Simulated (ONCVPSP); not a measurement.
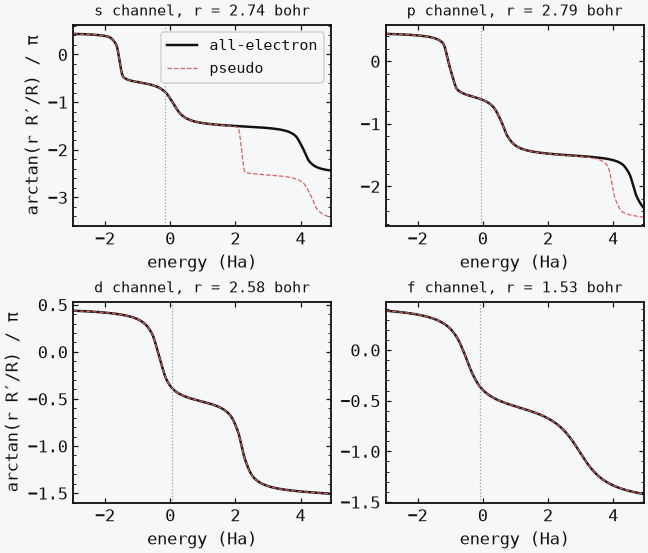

Fig. 1: Unwrapped phase arctan(r R′/R) in units of π against energy, all-electron (solid) and pseudo (dashed); the pseudo phase is matched to the all-electron one at the reference energy. Here R(r) is the radial function. A near-vertical step is a level narrower than the spacing of the points behind the curves. The dotted line marks the reference energy of the channel.

- Range over which the phases agree within 0.05 rad: s: up to about 2.0 Ha; p: up to about 3.4 Ha; d: over the whole range drawn; f: over the whole range drawn.
- Ghost states: Going away from the reference energies, the phases part by more than π/2 in: s at about 2.2 Ha (above its reference energy, pseudo phase lower, at the flagged ghost); p at about 4.0 Ha (above its reference energy, pseudo phase lower). Such a step is either a state that only one of the two atoms has or an ordinary level shifted in energy. The separate test gives: no bound ghost flagged; GHOST(+) flagged for s at 58.4 eV (flags above 300 eV left out).
- First channel to depart above its reference energy: the s channel: its phase error passes 0.05 rad 2.1 Ha above its reference energy, against 3.4 Ha for p.

## Run report: Pr, pseudopotential generation

Praseodymium (Pr, Z = 59), core [Kr] 4d10, reference valence 4f3 5s2 5p6 6s1 6p1, valence charge 13. Computed at this level: ONCV potential, PBE, scalar-relativistic, made with ONCVPSP 4.0.1.

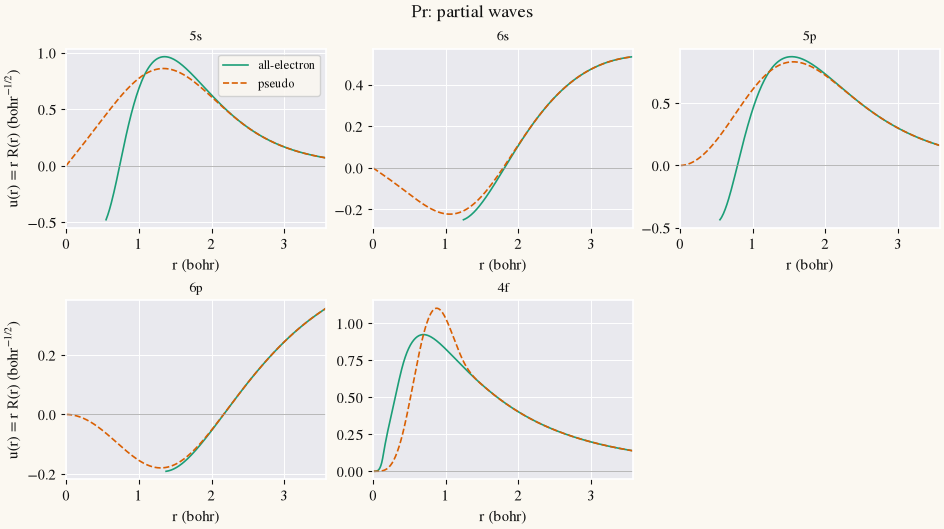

Fig. 2: Pseudo-waves (dashed) against the all-electron radial functions (solid). The innermost oscillations of some all-electron curves aren't drawn. Reference configuration 4f3 5s2 5p6 6s1 6p1.

- Matching radii: 5s at 2.70 bohr; 6s at 2.70 bohr; 5p at 2.75 bohr; 6p at 2.75 bohr; 4f at 1.50 bohr. The curves merge smoothly, so the plot gives these only roughly.
- Nodes of the pseudo-waves: 5s has no node; 6s has a node at about 1.8 bohr; 5p has no node; 6p has a node at about 2.2 bohr; 4f has no node. A node in 6s and 6p is expected, since a lower shell of the same l is also in the valence and the two must stay orthogonal.
- Cutoffs needed: 47 Ha (loose) and 117 Ha (tight), as the cutoffs at which the residual kinetic energy of the hardest occupied pseudo-wave falls to 1 and 0.1 mHa per electron.

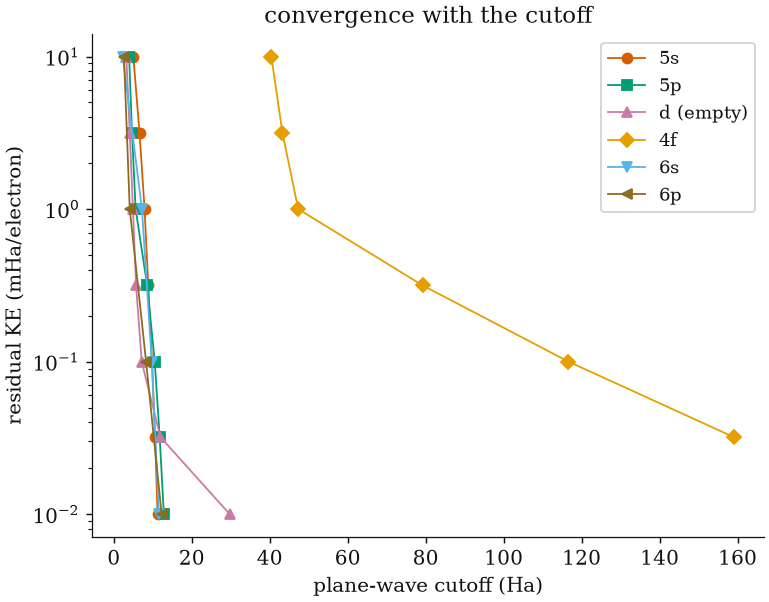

Fig. 3: Residual kinetic energy of the pseudo-waves (the first of each channel, and further valence shells) beyond the plane-wave cutoff, as the generator prints it.

- Cutoffs for 1 mHa per electron: 4f: 47 Ha; 5s: 7.9 Ha; 6s: 7.2 Ha; 5p: 5.6 Ha; d (empty): 4.9 Ha; 6p: 4.1 Ha.
- Hardest wave at 1 mHa per electron: 4f, with rc = 1.50 bohr and qcut = 9.7 1/bohr. The optimisation minimises, but can't always remove, the kinetic energy above qcut²/2 = 47.0 Ha, and a larger rc would as a rule soften the wave at some cost in transferability.
- Cutoffs for the occupied states: 47 Ha for 1 mHa and 117 Ha for 0.1 mHa per electron. The first is set by 4f.

Input and output of the run follow.

### Input
```
# ATOM AND REFERENCE CONFIGURATION
# atsym  z   nc   nv     iexc    psfile
  Pr 59.00    9    5        4      upf
#
#   n    l    f
    1    0    2.00
    2    0    2.00
    2    1    6.00
    3    0    2.00
    3    1    6.00
    3    2   10.00
    4    0    2.00
    4    1    6.00
    4    2   10.00
    4    3    3.00
    5    0    2.00
    5    1    6.00
    6    0    1.00
    6    1    1.00
#
# PSEUDOPOTENTIAL AND OPTIMIZATION
# lmax
    3
#
#   l,   rc,      ep,       ncon, nbas, qcut
    0    2.70    0.00    4    8    5.30
    1    2.75    0.00    4    9    6.00
    2    2.55    0.32    4    9    3.50
    3    1.50    0.00    4    8    9.70
#
# LOCAL POTENTIAL
# lloc, lpopt,  rc(5),   dvloc0
    4    3    1.45    0.00
#
# VANDERBILT-KLEINMAN-BYLANDER PROJECTORs
# l, nproj, debl
    0    2    1.00
    1    2    1.90
    2    3    0.70
    3    2    3.40
#
# MODEL CORE CHARGE
# icmod, fcfact, rcfact
    3    2.50    1.00
#
# LOG DERIVATIVE ANALYSIS
# epsh1, epsh2, depsh
   -3.00    5.00    0.02
#
# OUTPUT GRID
# rlmax, drl
    6.00    0.01
#
# TEST CONFIGURATIONS
# ncnf
    4
# nvcnf
#   n    l    f
    5
    4    3    3.00
    5    0    2.00
    5    1    6.00
    6    0    2.00
    6    1    0.00
#
    5
    4    3    3.00
    5    0    2.00
    5    1    6.00
    6    0    1.00
    6    1    0.00
#
    5
    4    3    3.00
    5    0    2.00
    5    1    6.00
    6    0    0.00
    6    1    0.00
#
    5
    4    3    1.00
    5    0    2.00
    5    1    6.00
    6    0    0.00
    6    1    0.00
#
```

Command:
```bash
oncvpsp.x < Pr.dat > Pr.out
```

### The program's output (extracts)
```
ONCVPSP  (Optimized Norm-Conservinng Vanderbilt PSeudopotential)
scalar-relativistic version 4.0.1

#   n    l    f        energy (Ha)
    1    0    2.00    -1.5368095E+03
    2    0    2.00    -2.4726807E+02
    2    1    6.00    -2.2124193E+02
    3    0    2.00    -5.3377855E+01
    3    1    6.00    -4.5135973E+01
    3    2   10.00    -3.3570411E+01
    4    0    2.00    -1.0642839E+01
    4    1    6.00    -7.9508816E+00
    4    2   10.00    -4.1023314E+00
    4    3    3.00    -8.7467883E-02
    5    0    2.00    -1.4777286E+00
    5    1    6.00    -8.3215556E-01
    6    0    1.00    -1.5066276E-01
    6    1    1.00    -6.5317768E-02

Reference configufation results
  iterations    34
  all-electron total energy (Ha)   -9.23724730D+03

Begin loop to  construct optimized pseudo wave functions
and semi-local pseudopoentials for all angular momenta

Calculating optimized projector #   1

 for l=   0

    Fraction of norm inside rc  0.978262
    Optimizing pswf for qcut=   5.30 a_B^-1,  ecut=  14.04 Ha
    Residual kinetic energy error=  4.19D-08 Ha

    Energy error per electron        Cutoff
         Ha          eV             Ha
         0.01000     0.27211        5.00
         0.00100     0.02721        7.88
         0.00010     0.00272        9.80
         0.00001     0.00027       11.21

Calculating optimized projector #   2

 for l=   0

    Fraction of norm inside rc  0.101262
    Optimizing pswf for qcut=   5.30 a_B^-1,  ecut=  14.04 Ha
    Residual kinetic energy error=  2.70D-07 Ha

    Energy error per electron        Cutoff
         Ha          eV             Ha
         0.01000     0.27211        2.27
         0.00100     0.02721        7.21
         0.00010     0.00272        9.73
         0.00001     0.00027       11.56

Calculating optimized projector #   1

 for l=   1

    Fraction of norm inside rc  0.931334
    Optimizing pswf for qcut=   5.99 a_B^-1,  ecut=  17.96 Ha
    Residual kinetic energy error=  2.97D-09 Ha

    Energy error per electron        Cutoff
         Ha          eV             Ha
         0.01000     0.27211        3.92
         0.00100     0.02721        5.59
         0.00010     0.00272       10.49
         0.00001     0.00027       12.83

Calculating optimized projector #   2

 for l=   1

    Fraction of norm inside rc  0.035932
    Optimizing pswf for qcut=   5.99 a_B^-1,  ecut=  17.96 Ha
    Residual kinetic energy error=  9.24D-09 Ha

    Energy error per electron        Cutoff
         Ha          eV             Ha
         0.01000     0.27211        2.60
         0.00100     0.02721        4.08
         0.00010     0.00272        8.27
         0.00001     0.00027       12.26

WARNING wellstate: moderately localized bound state found for n= 5 l=  2
WARNING scattering state with energy  0.05000000
WARNING will be used for the first projector

   Wellstate for l =  2  n =  6
     eigenvalue =   0.0500
     asymptotic potential =   0.5500
     half-point radius = 18.6931

   Wellstate for l =  2  n =  6
     eigenvalue =   0.7500
     asymptotic potential =   1.2500
     half-point radius =  4.2833

   Wellstate for l =  2  n =  7
     eigenvalue =   1.4500
     asymptotic potential =   1.9500
     half-point radius =  5.0256

Calculating optimized projector #   1

 for l=   2

    Fraction of norm inside rc  0.085357
    Optimizing pswf for qcut=   3.49 a_B^-1,  ecut=   6.10 Ha
    Residual kinetic energy error=  1.82D-04 Ha

    Energy error per electron        Cutoff
         Ha          eV             Ha
         0.01000     0.27211        3.20
         0.00100     0.02721        4.90
         0.00010     0.00272        7.15
         0.00001     0.00027       29.71

Calculating optimized projector #   2

 for l=   2

    Fraction of norm inside rc  0.254327
    Optimizing pswf for qcut=   3.49 a_B^-1,  ecut=   6.10 Ha
    Residual kinetic energy error=  2.71D-03 Ha

    Energy error per electron        Cutoff
         Ha          eV             Ha
         0.01000     0.27211        5.05
         0.00100     0.02721        7.02
         0.00010     0.00272       12.76
         0.00001     0.00027       37.51

Calculating optimized projector #   3

 for l=   2

    Fraction of norm inside rc  0.145748
    Optimizing pswf for qcut=   3.49 a_B^-1,  ecut=   6.10 Ha
    Residual kinetic energy error=  4.77D-03 Ha

    Energy error per electron        Cutoff
         Ha          eV             Ha
         0.01000     0.27211        5.48
         0.00100     0.02721        7.27
         0.00010     0.00272       12.38
         0.00001     0.00027       26.03

   Wellstate for l =  3  n =  6
     eigenvalue =   3.3125
     asymptotic potential =   3.8125
     half-point radius =  2.8754

Calculating optimized projector #   1

 for l=   3

    Fraction of norm inside rc  0.763315
    Optimizing pswf for qcut=   9.69 a_B^-1,  ecut=  46.94 Ha
    Residual kinetic energy error=  8.48D-04 Ha

    Energy error per electron        Cutoff
         Ha          eV             Ha
         0.01000     0.27211       40.41
         0.00100     0.02721       47.29
         0.00010     0.00272      116.58

Calculating optimized projector #   2

 for l=   3

    Fraction of norm inside rc  0.151800
    Optimizing pswf for qcut=   9.69 a_B^-1,  ecut=  46.94 Ha
    Residual kinetic energy error=  6.62D-03 Ha

    Energy error per electron        Cutoff
         Ha          eV             Ha
         0.01000     0.27211       45.41
         0.00100     0.02721       99.67
         0.00010     0.00272      150.98
         0.00001     0.00027      185.89

Construct Vanderbilt / Kleinmman-Bylander projectors

B matrix Hermiticity error, ll=   0
   1   2    8.7519E-05

  Orthonormal projector coefficients  5.9335E+00  9.9735E-01

B matrix Hermiticity error, ll=   1
   1   2    3.0370E-05

  Orthonormal projector coefficients  4.3506E+00  6.5277E-01

B matrix Hermiticity error, ll=   2
   1   2   -2.2057E-05
   1   3    3.5655E-05
   2   3    4.4779E-05

  Orthonormal projector coefficients  2.0105E+01  3.6627E+00  7.6209E-01

B matrix Hermiticity error, ll=   3
   1   2   -4.7024E-04

  Orthonormal projector coefficients -1.3659E+01 -4.8808E+00

Model core correction analysis
  based on d2Exc/dn_idn_j

d2excae - all-electron derivatives

   -1.661301D-02   -1.366166D-02   -1.100269D-02   -2.282139D-03
   -9.858075D-04
   -1.366132D-02   -2.568553D-02   -2.243543D-02   -1.799698D-03
   -9.017699D-04
   -1.100235D-02   -2.243537D-02   -2.277379D-02   -3.064829D-03
   -1.011220D-03
   -2.281756D-03   -1.798941D-03   -3.063451D-03   -2.607084D-02
   -1.990153D-02
   -9.853807D-04   -9.016680D-04   -1.010871D-03   -1.988654D-02
   -2.427102D-02

d2excps - pseudofunction derivatives with no core correction

   -4.803036D-02   -2.758587D-02   -1.817646D-02   -3.484894D-03
   -1.459077D-03
   -2.758658D-02   -2.918482D-02   -2.308806D-02   -2.235116D-03
   -9.798191D-04
   -1.817791D-02   -2.308795D-02   -2.345040D-02   -3.201065D-03
   -1.075791D-03
   -3.484753D-03   -2.234093D-03   -3.199692D-03   -2.612676D-02
   -1.991187D-02
   -1.458781D-03   -9.797245D-04   -1.075451D-03   -1.989688D-02
   -2.427566D-02

rms 2nd derivative error    7.733395E-03

rmatch, rhocmatch    1.0923    5.6802

Teter function model core charge with specified parameters

d2excps - pseudofunction derivatives with core correction

   -4.085399D-02   -2.486066D-02   -1.702444D-02   -3.227166D-03
   -1.378833D-03
   -2.486174D-02   -2.605143D-02   -2.262051D-02   -1.935568D-03
   -9.435883D-04
   -1.702500D-02   -2.262047D-02   -2.338666D-02   -3.147544D-03
   -1.067782D-03
   -3.226936D-03   -1.934826D-03   -3.146171D-03   -2.609874D-02
   -1.990803D-02
   -1.378485D-03   -9.434971D-04   -1.067441D-03   -1.989304D-02
   -2.427495D-02

rms 2nd derivative error    6.045697E-03

Pseudoatom total energy  -47.301221

Diagnostic tests using Vanderbilt-Kleinman-Bylander pseudopotentials
  1 or more projectors used as specified by nproj input data

   l    rcore       rmatch      e in        delta e   norm test  slope test

   0   2.7116844   2.7940170  -1.4777286   0.0000005   1.0001064   1.0000975
   0   2.7116844   2.7940170  -0.1506628   0.0000005   1.0000154   1.0000124

   1   2.7607881   2.8446116  -0.8321556  -0.0000000   1.0000756   1.0000761
   1   2.7607881   2.8446116  -0.0653178   0.0000006   1.0000170   1.0000145

   2   2.5542261   2.6317779   0.0500000   0.0000014   1.0000798   1.0000798
   2   2.5542261   2.6317779   0.7500000   0.0000014   1.0001430   1.0001430
   2   2.5542261   2.6317779   1.4500000   0.0000134   1.0001780   1.0001780

   3   1.5088186   1.5546296  -0.0874679   0.0000060   1.0001694   1.0001468
   3   1.5088186   1.5546296   3.3125321   0.0001317   1.0002038   1.0002038

 Testing for bound ghosts
   n   l    E NL Schr. Eq   E Basis Diag.   E Cutoff

   1   0       -1.477728       -1.477727     36.08
   2   0       -0.150662       -0.140130     36.08

   2   1       -0.832156       -0.832155     52.08
   3   1       -0.065317       -0.032985     52.08

   3   2       -0.106883       -0.101991     85.04

   4   3       -0.087462       -0.083269    170.72

 Testing for highly-localized positive-energy ghosts
       l    <radius>/rc     E Basis Diag.   E Cutoff

       0        0.646673        2.146860     36.08  WARNING - GHOST(+)

       2        0.267538       63.269513     85.04  WARNING - GHOST(+)

Test configuration 0

   n   l     f        eae           eps        diff
   1   0  2.0000-1536.80951103
   2   0  2.0000 -247.26806941
   2   1  6.0000 -221.24192665
   3   0  2.0000  -53.37785525
   3   1  6.0000  -45.13597310
   3   2 10.0000  -33.57041056
   4   0  2.0000  -10.64283874
   4   1  6.0000   -7.95088157
   4   2 10.0000   -4.10233141
   4   3  3.0000   -0.08746788   -0.08746189    6.00D-06
   5   0  2.0000   -1.47772864   -1.47772813    5.12D-07
   5   1  6.0000   -0.83215556   -0.83215560   -3.23D-08
   6   0  1.0000   -0.15066276   -0.15066227    4.87D-07
   6   1  1.0000   -0.06531777   -0.06531719    5.76D-07

    Total energies and differences
      AE_ref= -9.23724730D+03  AE_tst= -9.23724730D+03  dif=  0.00D+00
      PS_ref= -4.73012212D+01  PS_tst= -4.73012212D+01  dif= -5.54D-13
      PSP excitation error=  5.54D-13

Test configuration 1

   n   l     f        eae           eps        diff
   1   0  2.0000-1536.76774690
   2   0  2.0000 -247.22674078
   2   1  6.0000 -221.20054891
   3   0  2.0000  -53.33722311
   3   1  6.0000  -45.09532760
   3   2 10.0000  -33.52968810
   4   0  2.0000  -10.60181603
   4   1  6.0000   -7.90974107
   4   2 10.0000   -4.06098225
   4   3  3.0000   -0.04596649   -0.04550963    4.57D-04
   5   0  2.0000   -1.43421894   -1.43449402   -2.75D-04
   5   1  6.0000   -0.78911608   -0.78940288   -2.87D-04
   6   0  2.0000   -0.12722696   -0.12726821   -4.12D-05

    Total energies and differences
      AE_ref= -9.23724730D+03  AE_tst= -9.23733116D+03  dif= -8.39D-02
      PS_ref= -4.73012212D+01  PS_tst= -4.73846688D+01  dif= -8.34D-02
      PSP excitation error= -4.06D-04

Test configuration 2

   n   l     f        eae           eps        diff
   1   0  2.0000-1536.98136812
   2   0  2.0000 -247.43930077
   2   1  6.0000 -221.41326339
   3   0  2.0000  -53.54830263
   3   1  6.0000  -45.30643902
   3   2 10.0000  -33.74093848
   4   0  2.0000  -10.81340060
   4   1  6.0000   -8.12153703
   4   2 10.0000   -4.27314054
   4   3  3.0000   -0.25833118   -0.25850458   -1.73D-04
   5   0  2.0000   -1.64948049   -1.64932802    1.52D-04
   5   1  6.0000   -1.00395780   -1.00392457    3.32D-05
   6   0  1.0000   -0.29698173   -0.29695664    2.51D-05

    Total energies and differences
      AE_ref= -9.23724730D+03  AE_tst= -9.23712024D+03  dif=  1.27D-01
      PS_ref= -4.73012212D+01  PS_tst= -4.71743311D+01  dif=  1.27D-01
      PSP excitation error=  1.71D-04

Test configuration 3

   n   l     f        eae           eps        diff
   1   0  2.0000-1537.23512371
   2   0  2.0000 -247.69144818
   2   1  6.0000 -221.66558843
   3   0  2.0000  -53.79855683
   3   1  6.0000  -45.55672942
   3   2 10.0000  -33.99140579
   4   0  2.0000  -11.06404509
   4   1  6.0000   -8.37239206
   4   2 10.0000   -4.52433083
   4   3  3.0000   -0.50858180   -0.50979874   -1.22D-03
   5   0  2.0000   -1.90246434   -1.90212095    3.43D-04
   5   1  6.0000   -1.25471315   -1.25439677    3.16D-04

    Total energies and differences
      AE_ref= -9.23724730D+03  AE_tst= -9.23672974D+03  dif=  5.18D-01
      PS_ref= -4.73012212D+01  PS_tst= -4.67838006D+01  dif=  5.17D-01
      PSP excitation error=  1.37D-04

Test configuration 4

psatom: WARNING lschvkbb convergence error n,l,iter=   4   3   3
ea(ii),et,emin,emax -8.746189E-02 -9.620807E-02 -9.620807E-02 -9.620807E-02
run_config: WARNING for fully non-local PS atom, stg. 1
 WARNING no output for configuration 5
```

### Key numbers

- outcome: generated, with a spurious state above the valence levels
- cutoffs needed: 47 Ha and 117 Ha (the cutoffs at which the residual kinetic energy of the hardest occupied pseudo-wave falls to 1 and 0.1 mHa per electron)
- ghost test: no bound ghost flagged; GHOST(+) flagged for s at 58.4 eV (flags above 300 eV left out)
- configuration tests: 1 of 4 tests not solved
- rms error of d²Exc/dni dnj: 7.73 mHa without and 6.05 mHa with the model core
- largest excitation error among the tests solved: -11 meV (all-electron minus pseudo) for 4f3 5s2 5p6 6s2 6p0
- clearest signs, in the scattering phases, of states that the all-electron atom lacks: s near 2.1 Ha
- range over which the phases arctan(r R′/R) at the test radius agree within 0.05 rad (a looser test near the poles than one of phase shifts): s: up to about 2.0 Ha; p: up to about 3.4 Ha; d: over the whole range computed; f: over the whole range computed
- hardware: 1 CPU thread, shared host
- wall time: 4.9 s

### Notes

The scattering phases show an s state near 2.1 Ha, 2.3 Ha above the channel's reference energy, that the all-electron atom lacks; it spoils states at that energy. Warnings of the program, in the generation or the tests: wellstate: moderately localized bound state found for n= 5 l= 2; psatom: WARNING lschvkbb convergence error n,l,iter= 4 3 3.
